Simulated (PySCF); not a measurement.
C4H13NSi2 (SMILES C=CCC[SiH2]N[SiH3])

```xyz
20

C     3.9901   -0.3599   -0.5360
C     3.0112    0.3102    0.0422
C     1.7174   -0.2883    0.4916
C     0.5317    0.3470   -0.2345
Si   -1.1236   -0.3938    0.3227
N    -2.3660    0.4164   -0.5662
Si   -4.0785    0.2391   -0.3901
H     4.9009    0.1173   -0.8563
H     3.9227   -1.4220   -0.7083
H     3.1033    1.3778    0.2007
H     1.6014   -0.1287    1.5671
H     1.7251   -1.3647    0.3122
H     0.6686    0.2109   -1.3094
H     0.5437    1.4238   -0.0555
H    -1.1405   -1.8424    0.0650
H    -1.3602   -0.1566    1.7507
H    -2.0639    0.9170   -1.3851
H    -4.6680    1.1880   -1.3344
H    -4.4945   -1.1321   -0.7000
H    -4.4260    0.5516    0.9950
```

Geometry: GFN2-xTB.

Computed with PBE0/pcSseg-1, SCF density, gas phase, non-relativistic (PySCF 2.14.0).

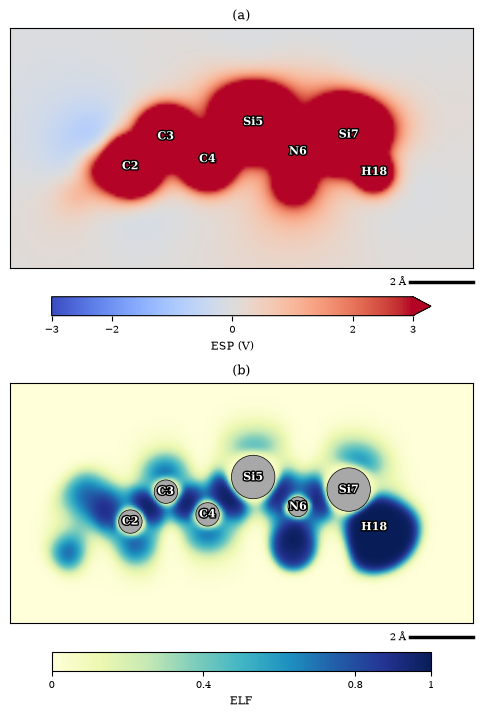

Figure 1. (a) molecular electrostatic potential; (b) electron localisation function on the plane of atoms C2, C3 and C4. Grey discs cover the atomic cores in the ELF map.

> What do the fields say about this system?

The section cuts through C, Si, N and H sites.
Si–N (1.73 Å): the ELF peaks at about 0.90 between the atoms, as expected for a polar covalent bond.
C–Si (1.90 Å): the ELF peaks at about 0.95 between the atoms; a covalent bond.
C–C (1.49 Å): the ELF peaks at about 0.95 between the atoms: a covalent bond.
Si–H (1.46 Å): the ELF climbs to about 1 towards the hydrogen, as it does in any bond to H.
In this plane, outside the dense part of the molecule, the potential is most negative (−0.8 V) near C1, which lies off the plane.

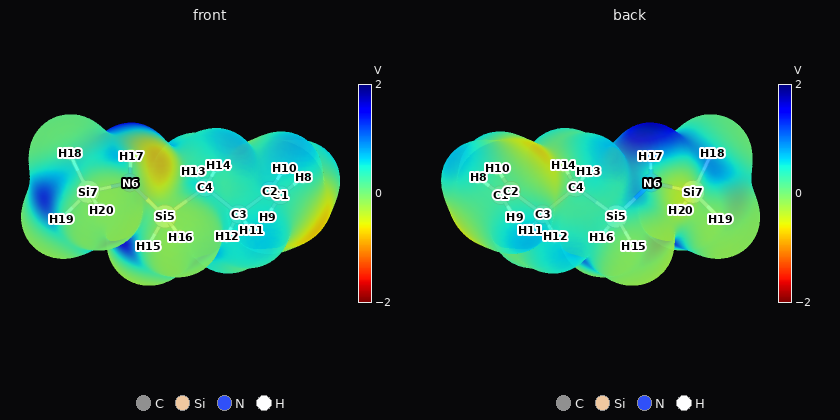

Figure 2. The molecular electrostatic potential painted on the density surface at 0.002 e/bohr³, seen from the front and from behind; the colour scale runs from red (negative) to blue (positive).

> Which sites attract a positive test charge, and which a negative one?

A positive charge is drawn to the negative regions and a negative charge to the positive ones. The most negative region (about −0.7 V) lies over C1, C2 and N6, the most positive (about +1.7 V) over Si5, Si7 and H17.

> How polar is the molecule by this calculation?

Its dipole moment is 1.04 D.

The PBE0/pcSseg-1 NMR shielding run behind this (20 atoms in its input) took 69 s on one thread of Arm Neoverse N1, with a peak memory of 0.88 GiB. The host was shared with other jobs.
